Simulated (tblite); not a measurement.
**C$_{2}$H$_{11}$NSi$_{3}$: geometry relaxation**

System: C$_{2}$H$_{11}$NSi$_{3}$.
Method: GFN2-xTB geometry optimisation, gas phase (tblite 0.8.0).

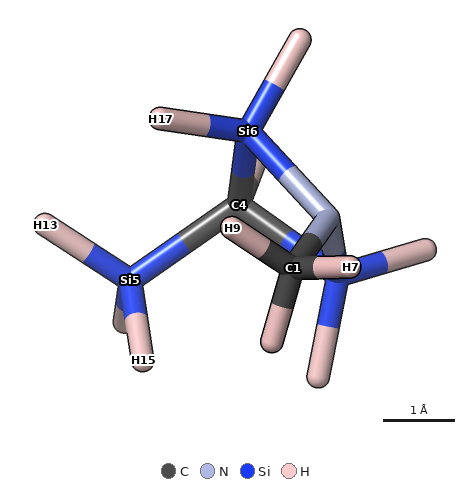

Figure 1. The input geometry (stick view, seen at a tilt; atoms are numbered from 1 in the order of the input).

Summary:

| quantity | value |
| --- | --- |
| outcome | converged |
| total energy | −490.1909 eV |
| hardware | 1 CPU thread, shared host |
| wall time | 1.3 s |
| peak memory | 0.18 GiB |

Input:
```
{"job": {"kind": "relax", "xc": "GFN2-xTB", "basis": "xTB"}, "charge": 0, "multiplicity": 1}
C      1.907900    -0.756200    -0.854200
N      1.486000     0.298300     0.026500
Si     0.246100     1.400900    -0.481300
C     -0.948200     0.662800     0.732700
Si    -2.180400    -0.399700    -0.177400
Si     0.510200    -0.246600     1.438500
H      2.995000    -0.608200    -1.043700
H      1.357500    -0.789400    -1.800800
H      1.816600    -1.734000    -0.313700
H     -0.256800     1.312000    -1.844200
H      0.531100     2.782800    -0.077300
H     -1.375800     1.358800     1.472700
H     -2.574000    -1.555900     0.630100
H     -3.366200     0.397200    -0.484300
H     -1.581800    -0.773400    -1.479700
H      1.072600     0.357500     2.684900
H      0.353200    -1.694900     1.561300
```

The first line tells a small driver script what to run in tblite; the rest is the geometry in Å.

Run as:
```bash
OMP_NUM_THREADS=1 python <driver script> task.json out
```

Output:
```
step      E/eV     max force
  0    -489.33891    1.834
  1    -489.47649    0.953
  2    -489.53550    0.655
  3    -489.58899    0.546
  4    -489.63902    0.610
  5    -489.67708    0.443
  6    -489.70560    0.466
  7    -489.73309    0.500
  8    -489.76006    0.450
  9    -489.78376    0.423
 10    -489.80145    0.291
 11    -489.81379    0.226
 12    -489.82394    0.244
 13    -489.83507    0.263
 14    -489.84855    0.335
 15    -489.86410    0.360
 16    -489.87978    0.307
 17    -489.89409    0.334
 18    -489.90574    0.314
 19    -489.91552    0.255
 20    -489.92645    0.268
 21    -489.93871    0.287
 22    -489.95084    0.262
 23    -489.96120    0.261
 24    -489.96932    0.304
 25    -489.97515    0.354
 26    -489.98404    0.270
 27    -489.99325    0.178
 28    -489.99769    0.167
 29    -490.00178    0.137
 30    -490.00579    0.147
 31    -490.01118    0.166
 32    -490.01696    0.179
 33    -490.02262    0.185
 34    -490.02834    0.182
 35    -490.03584    0.253
 36    -490.04770    0.310
 37    -490.06494    0.404
 38    -490.08213    0.352
 39    -490.09377    0.216
 40    -490.10034    0.153
 41    -490.10575    0.192
 42    -490.11272    0.255
 43    -490.12260    0.251
 44    -490.13438    0.231
 45    -490.13997    0.149
 46    -490.14340    0.153
 47    -490.14726    0.163
 48    -490.15134    0.226
 49    -490.15537    0.177
 50    -490.15892    0.161
 51    -490.16306    0.160
 52    -490.16783    0.206
 53    -490.17241    0.223
 54    -490.17613    0.148
 55    -490.17876    0.143
 56    -490.18062    0.102
 57    -490.18188    0.105
 58    -490.18273    0.065
 59    -490.18338    0.077
 60    -490.18415    0.073
 61    -490.18491    0.086
 62    -490.18586    0.064
 63    -490.18660    0.072
 64    -490.18708    0.067
 65    -490.18751    0.050
 66    -490.18792    0.060
 67    -490.18840    0.059
 68    -490.18895    0.061
 69    -490.18939    0.045
 70    -490.18965    0.027
 71    -490.18979    0.025
 72    -490.18992    0.024
 73    -490.19006    0.021
 74    -490.19016    0.020
 75    -490.19023    0.019
 76    -490.19027    0.017
 77    -490.19032    0.015
 78    -490.19037    0.015
 79    -490.19041    0.018
 80    -490.19044    0.020
 81    -490.19048    0.015
 82    -490.19051    0.014
 83    -490.19054    0.013
 84    -490.19056    0.011
 85    -490.19059    0.017
 86    -490.19062    0.018
 87    -490.19066    0.014
 88    -490.19068    0.014
 89    -490.19071    0.014
 90    -490.19073    0.013
 91    -490.19076    0.013
 92    -490.19078    0.015
 93    -490.19080    0.013
 94    -490.19083    0.015
 95    -490.19086    0.014
 96    -490.19088    0.010
```

Trajectory as extended XYZ (Å, eV, eV/Å), 6 of the 97 frames kept, from step=0 to step=96:
```
17
Properties=species:S:1:pos:R:3:forces:R:3 step=0 energy=-489.33891
C     1.9079   -0.7562   -0.8542    1.3270  -0.7080   0.3140
N     1.4860    0.2983    0.0265   -0.8930  -0.6350   0.5840
Si    0.2461    1.4009   -0.4813    0.2090   1.6750  -0.7170
C    -0.9482    0.6628    0.7327   -1.1560   0.4560   1.1140
Si   -2.1804   -0.3997   -0.1774   -0.4200  -0.1080  -0.1710
Si    0.5102   -0.2466    1.4385    1.0500  -0.0990   0.9290
H     2.9950   -0.6082   -1.0437   -0.4660  -0.2070  -0.2900
H     1.3575   -0.7894   -1.8008    0.2060  -0.0770   0.2130
H     1.8166   -1.7340   -0.3137    0.0550   0.5970  -0.7450
H    -0.2568    1.3120   -1.8442    0.2570   0.0240  -0.2070
H     0.5311    2.7828   -0.0773    0.2670  -0.0630  -0.1590
H    -1.3758    1.3588    1.4727   -0.1690  -0.2970  -0.4760
H    -2.5740   -1.5559    0.6301    0.0090  -0.1030  -0.0790
H    -3.3662    0.3972   -0.4843   -0.1300   0.0380  -0.0160
H    -1.5818   -0.7734   -1.4797   -0.1860  -0.2350   0.2270
H     1.0726    0.3575    2.6849   -0.0990  -0.2430  -0.4890
H     0.3532   -1.6949    1.5613    0.1400  -0.0140  -0.0340
17
Properties=species:S:1:pos:R:3:forces:R:3 step=19 energy=-489.91552
C     2.0222   -0.7410   -0.8872   -0.0910   0.0970   0.0360
N     1.1154    0.0324   -0.0863    0.0420  -0.0830  -0.0550
Si    0.1989    1.4573   -0.5077    0.0950  -0.2320   0.0460
C    -1.0419    0.7248    0.7658    0.1270  -0.0190   0.1040
Si   -2.2939   -0.3978   -0.1070   -0.0240   0.0980   0.0700
Si    0.4184   -0.3165    1.4690    0.0470  -0.0120  -0.0830
H     3.0171   -0.2845   -0.9209    0.0410  -0.1800  -0.0240
H     1.6274   -0.8129   -1.9058    0.1520   0.0660  -0.0040
H     2.0700   -1.7529   -0.4821    0.2390   0.0790   0.0020
H    -0.0535    1.4909   -1.9455   -0.1210  -0.0270  -0.0450
H     0.8663    2.7100   -0.1408   -0.0260   0.0530   0.0780
H    -1.5071    1.4194    1.4582   -0.1210   0.0180   0.0030
H    -2.7089   -1.5249    0.7369    0.0070  -0.0140   0.0290
H    -3.4863    0.3842   -0.4260   -0.1330   0.0800  -0.0640
H    -1.7290   -0.9230   -1.3573   -0.0750  -0.0430   0.0600
H     1.1269    0.3101    2.6028   -0.0720  -0.0240  -0.0710
H     0.3510   -1.7636    1.7240   -0.0870   0.1430  -0.0830
17
Properties=species:S:1:pos:R:3:forces:R:3 step=38 energy=-490.08213
C     2.2968   -0.6338   -0.8450   -0.2930   0.0840   0.1760
N     1.1311   -0.0640   -0.2092    0.0710  -0.0080  -0.0840
Si    0.1910    1.3574   -0.6029    0.0110  -0.2630  -0.0330
C    -1.0287    0.6683    0.6939   -0.0900  -0.1900   0.0520
Si   -2.4897   -0.3319    0.0090   -0.0740   0.0020  -0.0430
Si    0.3956   -0.4461    1.3262   -0.0030   0.0020  -0.1430
H     3.1950   -0.0446   -0.6464    0.0540   0.1040  -0.1270
H     2.1324   -0.7125   -1.9257    0.1140   0.0750   0.1630
H     2.4644   -1.6275   -0.4364    0.0040  -0.1210  -0.0480
H    -0.2345    1.3808   -1.9911    0.0090   0.0140  -0.2120
H     0.8385    2.6136   -0.2265    0.0360   0.1040  -0.0110
H    -1.3905    1.4031    1.4074   -0.0410   0.0030   0.0610
H    -3.0309   -1.2722    1.0103    0.1260   0.0530  -0.0270
H    -3.5976    0.5750   -0.3138   -0.0070   0.0860  -0.0460
H    -2.1764   -1.1002   -1.2139    0.0290   0.1180   0.2130
H     1.1527    0.1215    2.4466   -0.0120  -0.0670   0.1100
H     0.1440   -1.8751    1.5077    0.0670   0.0040  -0.0010
17
Properties=species:S:1:pos:R:3:forces:R:3 step=58 energy=-490.18273
C     2.5130   -0.4466   -0.7084    0.0440   0.0010  -0.0270
N     1.2042   -0.0804   -0.2434    0.0590  -0.0040  -0.0270
Si    0.1202    1.1755   -0.7762    0.0180   0.0390   0.0000
C    -1.0173    0.5422    0.6290   -0.0100  -0.0480   0.0220
Si   -2.6889   -0.1842    0.1546   -0.0480  -0.0060  -0.0110
Si    0.3687   -0.6656    1.1683    0.0170   0.0100   0.0180
H     3.2814    0.2465   -0.3480   -0.0100   0.0080   0.0320
H     2.5541   -0.4459   -1.7986   -0.0500   0.0100  -0.0370
H     2.7656   -1.4469   -0.3524   -0.0160   0.0380  -0.0100
H    -0.2816    1.0144   -2.1742    0.0030  -0.0350  -0.0020
H     0.6018    2.5464   -0.5682    0.0520   0.0170  -0.0200
H    -1.1923    1.3107    1.3822   -0.0040  -0.0070  -0.0010
H    -3.2720   -0.8795    1.3116   -0.0050   0.0130  -0.0240
H    -3.6009    0.8955   -0.2502    0.0010  -0.0070   0.0180
H    -2.5871   -1.1274   -0.9619    0.0170  -0.0150   0.0190
H     1.0366   -0.3268    2.4307   -0.0110  -0.0010   0.0420
H     0.1876   -2.1159    1.0954   -0.0570  -0.0130   0.0070
17
Properties=species:S:1:pos:R:3:forces:R:3 step=77 energy=-490.19032
C     2.5336   -0.4116   -0.7079    0.0030   0.0050  -0.0020
N     1.2270   -0.0709   -0.2170   -0.0070  -0.0070   0.0030
Si    0.1260    1.1590   -0.7796    0.0040  -0.0070   0.0060
C    -1.0139    0.5300    0.6280    0.0020   0.0050  -0.0070
Si   -2.7000   -0.1753    0.1667    0.0010  -0.0050  -0.0100
Si    0.3655   -0.6869    1.1665    0.0030  -0.0040   0.0020
H     3.2971    0.2831   -0.3393   -0.0100  -0.0020   0.0030
H     2.5474   -0.3783   -1.7989    0.0050   0.0000  -0.0040
H     2.8053   -1.4167   -0.3849   -0.0070   0.0010  -0.0010
H    -0.2763    0.9383   -2.1711   -0.0030   0.0000   0.0080
H     0.6381    2.5270   -0.6306   -0.0040   0.0040  -0.0020
H    -1.1777    1.2998    1.3825    0.0020   0.0040   0.0010
H    -3.3045   -0.8390    1.3295    0.0030   0.0000   0.0070
H    -3.5947    0.9128   -0.2499   -0.0020   0.0040  -0.0090
H    -2.6055   -1.1457   -0.9266    0.0050  -0.0020   0.0040
H     1.0000   -0.3845    2.4559    0.0080  -0.0100   0.0030
H     0.1257   -2.1291    1.0670   -0.0010   0.0150  -0.0020
17
Properties=species:S:1:pos:R:3:forces:R:3 step=96 energy=-490.19088
C     2.5336   -0.4070   -0.7054    0.0000  -0.0020  -0.0020
N     1.2246   -0.0708   -0.2184    0.0030   0.0020   0.0020
Si    0.1236    1.1589   -0.7799   -0.0070  -0.0040   0.0030
C    -1.0116    0.5342    0.6325   -0.0030   0.0000   0.0000
Si   -2.6958   -0.1735    0.1685    0.0000  -0.0010  -0.0050
Si    0.3638   -0.6900    1.1645    0.0020  -0.0030  -0.0030
H     3.2946    0.2830   -0.3233   -0.0030  -0.0050   0.0010
H     2.5555   -0.3616   -1.7958    0.0000   0.0000   0.0010
H     2.8010   -1.4161   -0.3912    0.0030   0.0000  -0.0040
H    -0.2902    0.9299   -2.1665    0.0010   0.0020  -0.0020
H     0.6318    2.5293   -0.6426    0.0040   0.0030   0.0020
H    -1.1741    1.3039    1.3871    0.0030   0.0030   0.0010
H    -3.3071   -0.8191    1.3376   -0.0050   0.0000   0.0060
H    -3.5855    0.9090   -0.2733   -0.0010   0.0000  -0.0040
H    -2.5908   -1.1608   -0.9084   -0.0010  -0.0030   0.0010
H     1.0155   -0.4092    2.4499   -0.0020   0.0000   0.0030
H     0.1040   -2.1280    1.0549    0.0060   0.0080  -0.0010
```

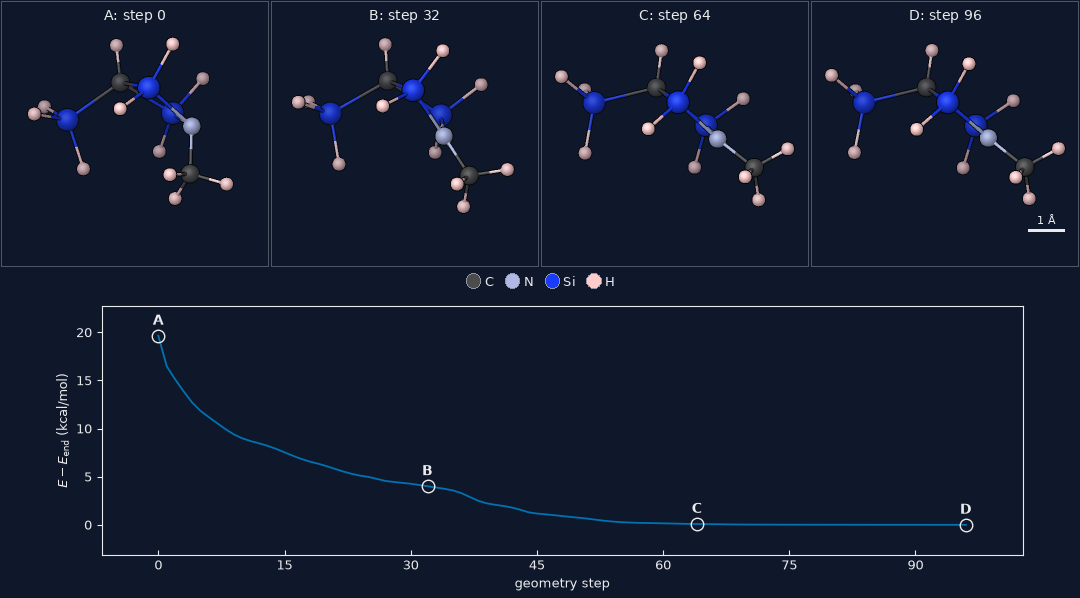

Figure 2. Frames of the relaxation (ball-and-stick view, seen at a tilt) above the curves, on which the letters mark them (steps are counted from 0).

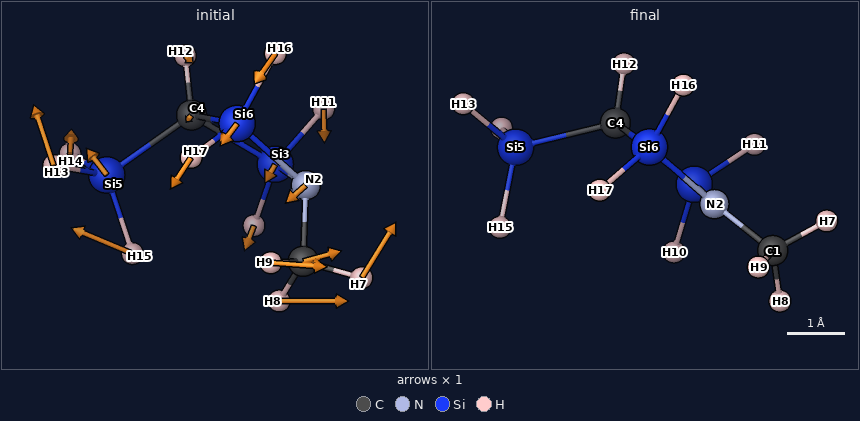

Figure 3. Before (left) and after (right) the relaxation, at one scale (ball-and-stick view, seen at a tilt). The orange arrows give the displacements, at true length. Over 96 geometry steps the energy falls by 19.6 kcal/mol. The largest force component goes from 1.7 to 0.008 eV/Å. The atom that moves furthest after the best rigid fit is H8 (1.28 Å). Largest moves by element: H 1.28 Å, C 0.74 Å, Si 0.65 Å, N 0.51 Å. Among the contacts that change: C4–Si6 1.858 → 1.917 Å, N2–Si6 1.801 → 1.743 Å, C1–H9 1.121 → 1.090 Å, Si6–H16 1.495 → 1.468 Å. Among the angles that change: C1–N2–Si6 114.7° → 129.5°, C1–N2–Si3 119.8° → 129.1°, Si3–N2–Si6 92.0° → 101.2°. (Atoms are counted from 1 in the order of the input.)

Hardware used: one thread of Arm Neoverse N1. The machine was shared with other jobs.
